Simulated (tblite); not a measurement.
**Run report: C₅H₉NOSi, geometry relaxation (part 1 of 4)**

The run: geometry relaxation of C₅H₉NOSi. Method and program: GFN2-xTB geometry optimisation, gas phase (tblite 0.8.0).

It belongs to a series of runs on one base structure; here: constitutional isomer.

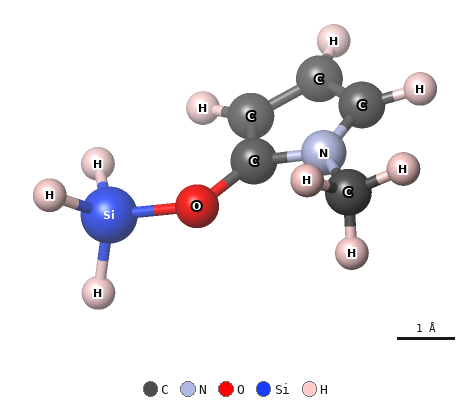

Fig. 1: The starting structure (ball-and-stick view, seen at a tilt). Bond lengths as drawn: C–C 1.38 to 1.40 Å, C–H 1.07 to 1.13 Å, C–N 1.33 to 1.46 Å, C–O 1.39 Å, H–Si 1.46 to 1.48 Å and O–Si 1.73 Å.

Results in brief:

- outcome: converged
- total energy: −655.1332 eV
- hardware: 1 CPU thread, shared host
- wall time: 1.4 s
- peak memory: 0.18 GiB

The input:
```
{"job": {"kind": "relax", "xc": "GFN2-xTB", "basis": "xTB"}, "charge": 0, "multiplicity": 1}
C     -1.702500    -1.568500    -0.491000
N     -1.175400    -0.224300    -0.293800
C     -1.812100     0.943800    -0.372300
C     -0.972200     2.011000    -0.119000
C      0.258100     1.402100     0.161600
C      0.125400     0.030700     0.043200
O      1.118400    -0.919300     0.227800
Si     2.759600    -0.551500     0.652800
H     -1.065500    -2.072300    -1.245500
H     -1.701900    -2.176500     0.418500
H     -2.736800    -1.532000    -0.946700
H     -2.882800     1.013900    -0.626400
H     -1.173300     3.066100    -0.088500
H      1.170000     1.966500     0.402800
H      3.055400    -1.163700     1.943300
H      3.695800    -1.107800    -0.352800
H      3.032900     0.893900     0.676000
```

The first line tells a small driver script what to run in tblite; the rest is the geometry in Å.

Launched with:
```bash
OMP_NUM_THREADS=1 python <driver script> task.json out
```

What the program printed:
```
step      E/eV     max force
  0    -654.53055    2.796
  1    -654.70284    1.106
  2    -654.76263    0.656
  3    -654.81433    0.493
  4    -654.83889    0.439
  5    -654.86992    0.406
  6    -654.88829    0.372
  7    -654.92249    0.384
  8    -654.94618    0.443
  9    -654.95982    0.298
 10    -654.96723    0.213
 11    -654.97304    0.217
 12    -654.97862    0.178
 13    -654.98356    0.182
 14    -654.98876    0.212
 15    -654.99590    0.248
 16    -655.00553    0.282
 17    -655.01532    0.228
 18    -655.02329    0.228
 19    -655.03058    0.231
 20    -655.03805    0.192
 21    -655.04522    0.203
 22    -655.05112    0.162
 23    -655.05531    0.150
 24    -655.05837    0.129
 25    -655.06053    0.093
 26    -655.06177    0.072
 27    -655.06246    0.046
 28    -655.06292    0.049
 29    -655.06332    0.048
 30    -655.06368    0.039
 31    -655.06398    0.036
 32    -655.06422    0.043
 33    -655.06443    0.038
 34    -655.06465    0.035
 35    -655.06490    0.038
 36    -655.06518    0.043
 37    -655.06545    0.043
 38    -655.06568    0.034
 39    -655.06586    0.028
 40    -655.06602    0.034
 41    -655.06619    0.034
 42    -655.06641    0.042
 43    -655.06670    0.044
 44    -655.06708    0.064
 45    -655.06759    0.083
 46    -655.06833    0.084
 47    -655.06940    0.085
 48    -655.07076    0.081
 49    -655.07221    0.080
 50    -655.07360    0.109
 51    -655.07506    0.099
 52    -655.07670    0.093
 53    -655.07839    0.097
 54    -655.07967    0.146
 55    -655.08152    0.167
 56    -655.08383    0.125
 57    -655.08904    0.119
 58    -655.09224    0.117
 59    -655.09516    0.130
 60    -655.09660    0.106
 61    -655.09844    0.144
 62    -655.10053    0.096
 63    -655.10201    0.071
 64    -655.10267    0.064
 65    -655.10295    0.035
 66    -655.10322    0.043
 67    -655.10357    0.060
 68    -655.10378    0.057
 69    -655.10392    0.027
 70    -655.10400    0.022
 71    -655.10407    0.023
 72    -655.10414    0.029
 73    -655.10425    0.035
 74    -655.10439    0.034
 75    -655.10455    0.039
 76    -655.10469    0.037
 77    -655.10483    0.031
 78    -655.10502    0.039
 79    -655.10531    0.044
 80    -655.10576    0.058
 81    -655.10632    0.067
 82    -655.10689    0.070
 83    -655.10748    0.057
 84    -655.10812    0.071
 85    -655.10870    0.106
 86    -655.10950    0.089
 87    -655.11068    0.080
 88    -655.11255    0.102
 89    -655.11436    0.124
 90    -655.11554    0.109
 91    -655.11625    0.148
 92    -655.11823    0.110
 93    -655.11955    0.098
 94    -655.12171    0.123
 95    -655.12359    0.110
 96    -655.12483    0.071
 97    -655.12551    0.063
 98    -655.12580    0.062
 99    -655.12649    0.090
100    -655.12716    0.075
101    -655.12795    0.073
102    -655.12836    0.051
103    -655.12877    0.046
104    -655.12913    0.046
105    -655.12945    0.051
106    -655.12983    0.051
107    -655.13028    0.047
108    -655.13084    0.052
109    -655.13123    0.052
110    -655.13156    0.045
111    -655.13181    0.037
112    -655.13207    0.025
113    -655.13226    0.027
114    -655.13243    0.038
115    -655.13259    0.039
116    -655.13279    0.030
117    -655.13293    0.028
118    -655.13303    0.028
119    -655.13307    0.024
120    -655.13311    0.021
121    -655.13315    0.012
122    -655.13317    0.011
123    -655.13318    0.009
```

Trajectory as extended XYZ (Å, eV, eV/Å), 47 of the 124 frames kept, from step=0 to step=123:
```
17
Properties=species:S:1:pos:R:3:forces:R:3 step=0 energy=-654.53055
C    -1.7025   -1.5685   -0.4910   -0.4100   0.2700  -1.1800
N    -1.1754   -0.2243   -0.2938    0.9550  -1.8490   0.3810
C    -1.8121    0.9438   -0.3723   -1.9990   1.9120  -0.4050
C    -0.9722    2.0110   -0.1190   -0.2380  -1.1350   0.0370
C     0.2581    1.4021    0.1616    1.0950   0.3760   0.1630
C     0.1254    0.0307    0.0432    1.0300   0.6680   0.2910
O     1.1184   -0.9193    0.2278    0.8180   0.9630   0.2480
Si    2.7596   -0.5515    0.6528   -1.1050  -0.3090  -0.6830
H    -1.0655   -2.0723   -1.2455   -0.1790   0.1070   0.4060
H    -1.7019   -2.1765    0.4185   -0.0440   0.3120  -0.0580
H    -2.7368   -1.5320   -0.9467    0.9890   0.1350   0.7150
H    -2.8828    1.0139   -0.6264    0.8000  -0.2940   0.1630
H    -1.1733    3.0661   -0.0885   -0.1510  -0.2590  -0.0940
H     1.1700    1.9665    0.4028   -0.6680  -0.6000  -0.1540
H     3.0554   -1.1637    1.9433   -0.2780  -0.0170   0.0190
H     3.6958   -1.1078   -0.3528   -0.5120  -0.0160   0.0750
H     3.0329    0.8939    0.6760   -0.1040  -0.2640   0.0750
17
Properties=species:S:1:pos:R:3:forces:R:3 step=3 energy=-654.81433
C    -1.6954   -1.5627   -0.5155    0.3440   0.3200   0.1510
N    -1.1493   -0.2359   -0.2772    0.2900  -0.3290   0.0310
C    -1.8317    0.9529   -0.3777    0.0040  -0.0530   0.0240
C    -0.9767    1.9847   -0.1124   -0.1140  -0.1590  -0.0020
C     0.2747    1.4103    0.1599    0.0020   0.2500   0.0070
C     0.1605    0.0545    0.0531   -0.2080   0.0830  -0.0470
O     1.1538   -0.8650    0.2380   -0.3250   0.0840  -0.1120
Si    2.7165   -0.5651    0.6275    0.4330   0.1050   0.2070
H    -1.0682   -2.0770   -1.2369    0.1500  -0.1400  -0.1330
H    -1.7072   -2.1546    0.4037    0.0010   0.0890   0.0350
H    -2.7047   -1.5178   -0.9178    0.0020   0.2570   0.0710
H    -2.8773    0.9993   -0.6267    0.1400  -0.2210   0.0180
H    -1.1801    3.0372   -0.0945   -0.1490  -0.0710  -0.0570
H     1.1589    1.9506    0.4013    0.1810   0.0970   0.0630
H     3.0330   -1.1616    1.9361   -0.3250   0.0300  -0.1640
H     3.6608   -1.1110   -0.3517   -0.3660  -0.1370  -0.1440
H     3.0253    0.8732    0.6806   -0.0600  -0.2060   0.0520
17
Properties=species:S:1:pos:R:3:forces:R:3 step=5 energy=-654.86992
C    -1.6680   -1.5478   -0.5155   -0.0140  -0.1780  -0.0250
N    -1.1257   -0.2400   -0.2687    0.0000  -0.0900  -0.1260
C    -1.8270    0.9331   -0.3763    0.0050   0.1790   0.0510
C    -0.9841    1.9728   -0.1081   -0.1080  -0.0450  -0.0680
C     0.2767    1.4260    0.1582    0.0540   0.1980   0.0770
C     0.1664    0.0725    0.0553    0.0370   0.0490  -0.0020
O     1.1534   -0.8340    0.2361   -0.0090  -0.3250  -0.0560
Si    2.7200   -0.5657    0.6283   -0.0010   0.0150   0.0460
H    -1.0595   -2.0890   -1.2417    0.0820   0.0150  -0.0180
H    -1.7093   -2.1375    0.3982    0.1190  -0.0730   0.2090
H    -2.6882   -1.4909   -0.8993    0.1170   0.2590  -0.0270
H    -2.8716    0.9764   -0.6272    0.1300  -0.2550   0.0220
H    -1.1945    3.0157   -0.1018   -0.2480   0.2390  -0.0400
H     1.1688    1.9524    0.4058    0.0740   0.1720   0.0310
H     2.9988   -1.1598    1.9233   -0.1940  -0.1370   0.1640
H     3.6184   -1.1237   -0.3634   -0.1370  -0.2330  -0.3030
H     3.0184    0.8515    0.6869    0.0920   0.2090   0.0630
17
Properties=species:S:1:pos:R:3:forces:R:3 step=8 energy=-654.94618
C    -1.6279   -1.5505   -0.5128   -0.1240  -0.0460   0.0650
N    -1.0871   -0.2450   -0.2730    0.0320   0.2950  -0.0250
C    -1.8149    0.9129   -0.3681    0.0360  -0.0570  -0.0530
C    -1.0014    1.9706   -0.1080    0.1880   0.3990   0.0380
C     0.2831    1.4660    0.1655   -0.0090  -0.2810   0.0190
C     0.1868    0.1038    0.0589    0.2120  -0.0620   0.0100
O     1.1522   -0.8271    0.2252    0.1740   0.0130   0.0110
Si    2.7226   -0.5688    0.6294   -0.1810  -0.1450  -0.1810
H    -1.0351   -2.1048   -1.2498   -0.0660   0.1030   0.1690
H    -1.6926   -2.1223    0.4166    0.1730  -0.0910  -0.0100
H    -2.6472   -1.4148   -0.8783    0.0850  -0.1050  -0.1260
H    -2.8517    0.9036   -0.6265   -0.1050  -0.0880  -0.0200
H    -1.2544    3.0110   -0.1188   -0.1470   0.0280   0.0060
H     1.1898    1.9835    0.4163   -0.2950   0.1410  -0.0560
H     2.9176   -1.1792    1.9305   -0.0290  -0.1330   0.1530
H     3.5294   -1.1769   -0.4234   -0.0980  -0.0710  -0.0280
H     3.0237    0.8499    0.7062    0.1530   0.1020   0.0260
17
Properties=species:S:1:pos:R:3:forces:R:3 step=11 energy=-654.97304
C    -1.6225   -1.5472   -0.5035    0.0580   0.1320   0.0350
N    -1.0750   -0.2347   -0.2776   -0.0300  -0.0720   0.0270
C    -1.8070    0.9175   -0.3700   -0.0380   0.0490  -0.0560
C    -0.9974    1.9855   -0.1080   -0.0860  -0.1080  -0.0230
C     0.2830    1.4656    0.1696   -0.0400   0.1200  -0.0220
C     0.2010    0.1051    0.0581   -0.0900   0.0350  -0.0270
O     1.1591   -0.8303    0.2198   -0.0410   0.0520  -0.0430
Si    2.7202   -0.5778    0.6244    0.1260   0.0100   0.1140
H    -1.0322   -2.0997   -1.2375    0.0350   0.0340   0.0570
H    -1.6711   -2.1269    0.4230    0.0690   0.0330  -0.0280
H    -2.6320   -1.4052   -0.8858   -0.0170  -0.1500  -0.0230
H    -2.8492    0.8758   -0.6264    0.0700   0.0380   0.0190
H    -1.2838    3.0189   -0.1218    0.0350  -0.0330   0.0390
H     1.1713    2.0082    0.4151   -0.0700   0.1170   0.0040
H     2.8919   -1.1955    1.9415   -0.0130  -0.0150  -0.0960
H     3.4967   -1.1999   -0.4442   -0.0530  -0.0430   0.0290
H     3.0400    0.8528    0.7134    0.0830  -0.2000  -0.0060
17
Properties=species:S:1:pos:R:3:forces:R:3 step=13 energy=-654.98356
C    -1.6155   -1.5362   -0.4969    0.0030  -0.1180  -0.0600
N    -1.0705   -0.2289   -0.2765   -0.0630  -0.0530  -0.0020
C    -1.8045    0.9196   -0.3759   -0.0750  -0.0320  -0.0040
C    -1.0008    1.9876   -0.1089   -0.1270  -0.0440  -0.0370
C     0.2791    1.4711    0.1692   -0.0180   0.1800  -0.0180
C     0.2043    0.1107    0.0563   -0.0440   0.0870   0.0110
O     1.1633   -0.8226    0.2145   -0.0550   0.0410  -0.0310
Si    2.7246   -0.5842    0.6277   -0.0020  -0.0380   0.0200
H    -1.0283   -2.0939   -1.2250    0.1470   0.0020  -0.0630
H    -1.6539   -2.1254    0.4222    0.0070   0.0640   0.0710
H    -2.6236   -1.4139   -0.8905   -0.0200  -0.0800   0.0520
H    -2.8450    0.8646   -0.6256   -0.0210   0.0720  -0.0130
H    -1.2963    3.0174   -0.1202    0.0570   0.0150   0.0350
H     1.1536    2.0308    0.4144    0.0670   0.0990   0.0330
H     2.8771   -1.2058    1.9395    0.0220  -0.0560  -0.0080
H     3.4734   -1.2154   -0.4512    0.0190  -0.0690   0.0100
H     3.0561    0.8365    0.7169    0.1030  -0.0710   0.0030
17
Properties=species:S:1:pos:R:3:forces:R:3 step=16 energy=-655.00553
C    -1.5932   -1.5341   -0.4918    0.0740  -0.1610  -0.0270
N    -1.0652   -0.2209   -0.2746    0.0050   0.1330  -0.0700
C    -1.8116    0.9150   -0.3878   -0.0370  -0.0040   0.0940
C    -1.0271    1.9911   -0.1156    0.0920   0.1780   0.0290
C     0.2663    1.5101    0.1648   -0.0500  -0.1510  -0.0040
C     0.2055    0.1437    0.0548    0.0360   0.0660   0.0230
O     1.1640   -0.7917    0.1976    0.0090   0.0910   0.0350
Si    2.7283   -0.6095    0.6327   -0.2050  -0.0920  -0.1710
H    -0.9886   -2.0830   -1.2106    0.1420  -0.0470  -0.1000
H    -1.6138   -2.1095    0.4351   -0.0350  -0.0100   0.0840
H    -2.6053   -1.4444   -0.8888    0.0630  -0.0130   0.0870
H    -2.8467    0.8489   -0.6285   -0.2540   0.0510  -0.0790
H    -1.3202    3.0179   -0.1120   -0.0830   0.1330  -0.0240
H     1.1242    2.0998    0.4187   -0.0230  -0.0750  -0.0200
H     2.8433   -1.2426    1.9359    0.0530  -0.1100   0.0990
H     3.4192   -1.2672   -0.4670    0.1020  -0.0890   0.0290
H     3.1140    0.7886    0.7271    0.1110   0.0980   0.0130
17
Properties=species:S:1:pos:R:3:forces:R:3 step=19 energy=-655.03058
C    -1.5591   -1.5455   -0.4880    0.1330   0.1600   0.0570
N    -1.0691   -0.2035   -0.2833   -0.0340   0.0370  -0.0650
C    -1.8341    0.9226   -0.3917   -0.0670   0.1250   0.0510
C    -1.0555    2.0110   -0.1225   -0.0800   0.0320   0.0400
C     0.2444    1.5469    0.1596   -0.0690   0.0010   0.0280
C     0.1988    0.1822    0.0523   -0.0970  -0.0680  -0.0640
O     1.1590   -0.7485    0.1811   -0.0300  -0.0090   0.0300
Si    2.7181   -0.6461    0.6269    0.1140   0.0560   0.0540
H    -0.9235   -2.0726   -1.2035   -0.0160  -0.0170   0.0750
H    -1.5700   -2.0940    0.4590    0.0460  -0.0280  -0.0740
H    -2.5795   -1.4985   -0.8785    0.1850   0.0330   0.0480
H    -2.8758    0.8511   -0.6404    0.0510   0.0350   0.0020
H    -1.3500    3.0394   -0.1021   -0.1250   0.0370  -0.0680
H     1.0826    2.1674    0.4193   -0.0260  -0.2250  -0.0470
H     2.8230   -1.2983    1.9371   -0.0120   0.0040  -0.1200
H     3.3839   -1.3365   -0.4723    0.0520  -0.0670   0.0640
H     3.1996    0.7350    0.7370   -0.0250  -0.1060  -0.0140
17
Properties=species:S:1:pos:R:3:forces:R:3 step=21 energy=-655.04522
C    -1.5279   -1.5419   -0.4822   -0.0240   0.1060   0.0200
N    -1.0733   -0.1869   -0.2945   -0.0360  -0.0690   0.0220
C    -1.8514    0.9352   -0.3872   -0.0220   0.0140  -0.0450
C    -1.0746    2.0282   -0.1213   -0.1800  -0.0910   0.0260
C     0.2251    1.5622    0.1591   -0.0740   0.1390   0.0120
C     0.1904    0.1998    0.0466   -0.0700   0.0240  -0.0530
O     1.1558   -0.7233    0.1764   -0.0080  -0.0650   0.0130
Si    2.7160   -0.6632    0.6231    0.1250   0.0130   0.0600
H    -0.8877   -2.0699   -1.1951   -0.0060   0.0530   0.1240
H    -1.5433   -2.0877    0.4666    0.1440   0.0190  -0.0400
H    -2.5472   -1.5216   -0.8662    0.0350   0.0420  -0.0630
H    -2.8924    0.8547   -0.6483    0.1470   0.0460   0.0450
H    -1.3800    3.0557   -0.1041   -0.0650  -0.0340  -0.0420
H     1.0594    2.1812    0.4154    0.1180  -0.1110   0.0050
H     2.8105   -1.3296    1.9296   -0.0350   0.0320  -0.1420
H     3.3699   -1.3812   -0.4696    0.0050  -0.0240   0.0840
H     3.2438    0.7001    0.7417   -0.0530  -0.0950  -0.0270
17
Properties=species:S:1:pos:R:3:forces:R:3 step=24 energy=-655.05837
C    -1.4871   -1.5301   -0.4720   -0.0740  -0.0750  -0.0030
N    -1.0710   -0.1680   -0.3012    0.0180   0.0130   0.0350
C    -1.8682    0.9395   -0.3908    0.0480  -0.0580  -0.0150
C    -1.1155    2.0435   -0.1174    0.0540   0.0290   0.0160
C     0.1951    1.6016    0.1584    0.0320  -0.0270   0.0110
C     0.1850    0.2377    0.0376    0.0480   0.0180   0.0270
O     1.1559   -0.6834    0.1669    0.0000   0.0500   0.0030
Si    2.7176   -0.6919    0.6192   -0.1030  -0.0160  -0.0760
H    -0.8339   -2.0584   -1.1689    0.0590   0.0680   0.0090
H    -1.4832   -2.0706    0.4776    0.0900   0.0260   0.0660
H    -2.5018   -1.5432   -0.8590   -0.0870   0.0220  -0.0880
H    -2.9009    0.8473   -0.6544   -0.0700   0.0020  -0.0010
H    -1.4359    3.0660   -0.1099   -0.0750  -0.0200  -0.0140
H     1.0358    2.2125    0.4139    0.0500  -0.0150   0.0040
H     2.7712   -1.3754    1.9097   -0.0140  -0.0220   0.0140
H     3.3242   -1.4536   -0.4691    0.0410  -0.0080   0.0480
H     3.3056    0.6385    0.7495   -0.0180   0.0130  -0.0340
```

Hardware used: one thread of Arm Neoverse N1. The machine was shared with other jobs.
